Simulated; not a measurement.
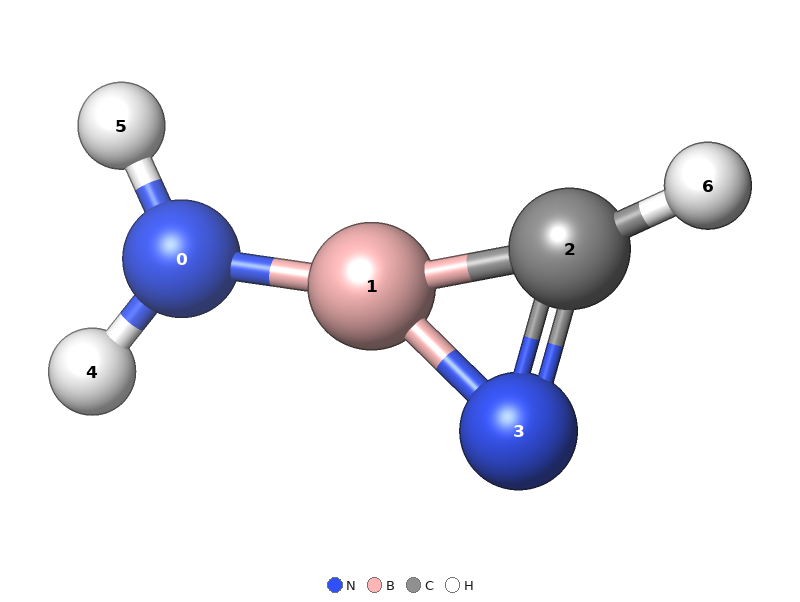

Starting geometry of the run. Atoms are numbered from 0, in the order of the input.

Input file:

```yaml
crystal:
  periodic: [false, false, false]
  atoms:
    - {symbol: N, position_ang: [-0.734866, 1.091842, 0.109685]}
    - {symbol: B, position_ang: [-0.038021, -0.093624, -0.037374]}
    - {symbol: C, position_ang: [1.031636, -1.074089, -0.054021]}
    - {symbol: N, position_ang: [-0.144037, -1.487572, -0.407243]}
    - {symbol: H, position_ang: [-1.718994, 1.164105, -0.081733]}
    - {symbol: H, position_ang: [-0.306847, 1.947033, 0.413843]}
    - {symbol: H, position_ang: [1.972331, -1.615696, 0.011243]}
basis:
  gaussian: {orbitals: def2-SVP}
hamiltonian: {xc: {name: BLYP}, dispersion: d3bj}
md: {timestep: 1 fs, n_steps: 30, ensemble: nvt_langevin, temperature: 700, initial_velocities: maxwell_boltzmann, friction: 0.01, seed: 622}
```

It was started with:

```sh
dft run in.yaml --threads 2 --pin off --events-out ev --progress --plain --max-ram 4352MiB
```

What the program printed (its end):

```
mean field -4736.33186996 eV, -174.0569858198 hartree, gradient 3.1e-5 eV, S^2 0.000000; 1 other end points of the search recorded, 0 dependent functions left out
the calculation of the forces begins
reference -4736.33214968 eV, -174.0569960995 hartree; 14, 14 occupied and 57, 57 virtual orbitals, 830 factors
md step    30: t =    30.00 fs  T =   347.6 K  F+E_penalty+E_count = -4736.55265168 eV  E_kin = 0.314472 eV  (29 SCF iters, 3 dispersion substeps)
Total energy: -4736.55293140 eV, -174.0651096782 hartree
Atom 0 at    -0.640361     1.127281    -0.004177 Å, force    -1.284290     0.010492    -0.012994 eV/Å
Atom 1 at    -0.101324    -0.126754    -0.010003 Å, force     1.303732    -0.591680    -0.857775 eV/Å
Atom 2 at     1.062373    -1.000673    -0.206897 Å, force     3.780722     1.369509     1.542900 eV/Å
Atom 3 at    -0.051778    -1.556064    -0.365720 Å, force    -3.364973    -1.709323    -0.596582 eV/Å
Atom 4 at    -1.607075     1.388384    -0.063138 Å, force    -1.168611    -0.316588    -0.204803 eV/Å
Atom 5 at    -0.180588     1.916186     0.365552 Å, force     1.412483     1.241357     0.545671 eV/Å
Atom 6 at     2.122405    -1.398019    -0.119552 Å, force    -0.679064    -0.003766    -0.416418 eV/Å
Dipole moment:     0.007216     0.584614     0.183426 e Å
```

The run converged.

Run time: the run behind this (7 atoms in its input) took 24 s of wall time on 2 threads of Arm Neoverse V1. The host was shared, so the time is rough. The program was a development build.
